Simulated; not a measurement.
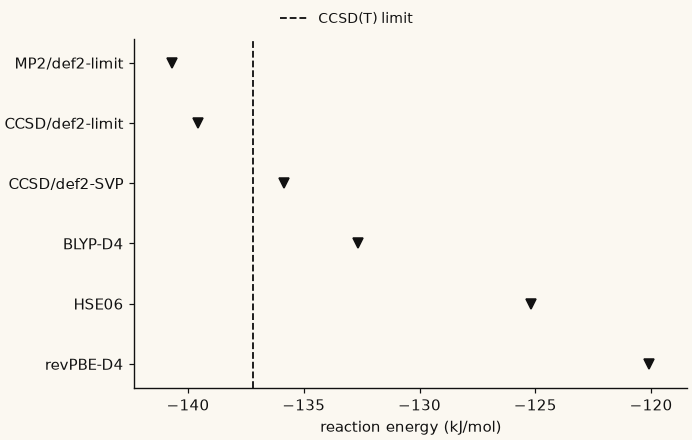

Electronic reaction energy of CH₄BrFSi (FC[SiH2]Br) + SiH₄O (O[SiH3]) → Si₂H₅OBr ([SiH3]O[SiH2]Br) + CH₃F (CF) (SMILES in brackets) at several levels (functionals in def2-TZVPP unless a basis is named), isolated molecules at PBE0-D4 triple-zeta geometries, minima by their frequencies, no zero-point or thermal terms. The line is frozen-core CCSD(T) at the basis limit (MP2 extrapolated from triple and quadruple zeta, plus CCSD(T) less MP2 in a smaller set). No dispersion term is added to HSE06. The distance of CCSD/def2-SVP to the limit includes basis error.

Q: What do zero-point energy and temperature add?

A: Zero-point change 3.7 kJ/mol; at 298.15 K and 1 bar the CCSD(T) limit plus thermal terms gives an enthalpy of reaction of −132.8 and a free energy of −135.2 kJ/mol (harmonic PBE0-D4 modes, ideal gas).

Q: What range do the values span, the line included?

A: From −140.7 kJ/mol (MP2/def2-limit) to −120.1 kJ/mol (revPBE-D4).

Caveats: no scalar relativity up to krypton; outer-core shells are correlated without core-valence functions, which makes the correlated values less sure; one conformer of each flexible molecule.
